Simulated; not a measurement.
**Single-point calculation of C3H5F3**

C3H5F3, SMILES FCC(F)CF, set up with RKS PBE1PBE/ANO-RCC-VTZP.

The geometry comes from this level: PBE0-D4/def2-TZVP.

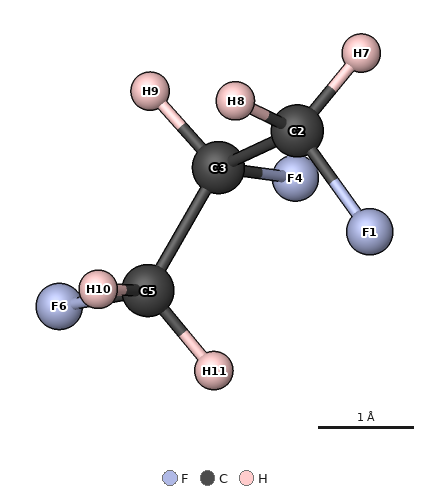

Figure 1. The input geometry (ball-and-stick view, seen at an oblique angle; atoms are numbered from 1 in the order of the input). Bond lengths as drawn: C–C 1.51 Å, C–F 1.38 Å and C–H 1.09 to 1.10 Å.

## Input
```yaml
crystal:
  periodic: [false, false, false]
  atoms:
    - {symbol: F, position_ang: [-0.589322, 1.408867, 1.227898]}
    - {symbol: C, position_ang: [0.589571, 0.912117, 0.711799]}
    - {symbol: C, position_ang: [0.382487, -0.449056, 0.102497]}
    - {symbol: F, position_ang: [0.217100, -1.387839, 1.102997]}
    - {symbol: C, position_ang: [-0.804446, -0.497448, -0.823546]}
    - {symbol: F, position_ang: [-0.789378, -1.669946, -1.544895]}
    - {symbol: H, position_ang: [1.318833, 0.845990, 1.523080]}
    - {symbol: H, position_ang: [0.951403, 1.611048, -0.049042]}
    - {symbol: H, position_ang: [1.288577, -0.720218, -0.453728]}
    - {symbol: H, position_ang: [-0.766773, 0.341030, -1.526253]}
    - {symbol: H, position_ang: [-1.732652, -0.451546, -0.250306]}
basis:
  gaussian: {orbitals: ANO-RCC-VTZP, fitting: {mean_field: cc-pVTZ-jkfit}}
hamiltonian: {xc: {name: PBE1PBE}, pseudopotentials: {relativity: none}}
accuracy: high
```

Launch command:
```bash
dft run in.yaml --threads 4 --pin off --events-out ev --progress --plain --max-ram 10444MiB
```

## The program's output
```
Error: YAML parse error: error: line 17 column 19: hamiltonian.xc: no functional is named "PBE1PBE"; the names, which are not case-sensitive, are SVWN5, SPW92, PBE, PBE0, PBEsol, revPBE, revPBE0, RPBE, rPW86-PBE, HSE06, wPBEh, LC-wPBE, HISS, HF, BLYP, B3LYP, B3LYP5, BHLYP, CAM-B3LYP, r2SCAN, r2SCANh, r2SCAN0, r2SCAN50, B97, wB97, wB97X, wB97X-V, B97M-V, wB97M-V, B2PLYP, B2GP-PLYP, PBE0-DH, PBE-QIDH
  --> <input>:17:19
   |
15 | basis:
16 |   gaussian: {orbitals: ANO-RCC-VTZP, fitting: {mean_field: cc-pVTZ-jkfit}}
17 | hamiltonian: {xc: {name: PBE1PBE}, pseudopotentials: {relativity: none}}
   |                   ^ hamiltonian.xc: no functional is named "PBE1PBE"; the names, which are not case-sensitive, are SVWN5, SPW92, PBE, PBE0, PBEsol, revPBE, revPBE0, RPBE, rPW86-PBE, HSE06, wPBEh, LC-wPBE, HISS, HF, BLYP, B3LYP, B3LYP5, BHLYP, CAM-B3LYP, r2SCAN, r2SCANh, r2SCAN0, r2SCAN50, B97, wB97, wB97X, wB97X-V, B97M-V, wB97M-V, B2PLYP, B2GP-PLYP, PBE0-DH, PBE-QIDH
18 | accuracy: high
   |
```

## Outcome

| quantity | value |
| --- | --- |
| outcome | refused by the program |
| hardware | 4 threads of Arm Neoverse V2, 23 GiB of memory available, shared host |

A setting was made wrong on purpose: method. The program refused the input: “YAML parse error: error: line 17 column 19: hamiltonian.xc: no functional is named "PBE1PBE" …”

Time and hardware: the run behind this (11 atoms in its input) lasted 0.05 s of wall time on 4 threads of Arm Neoverse V2. The machine was shared, so the time is rough. The program was a development build.
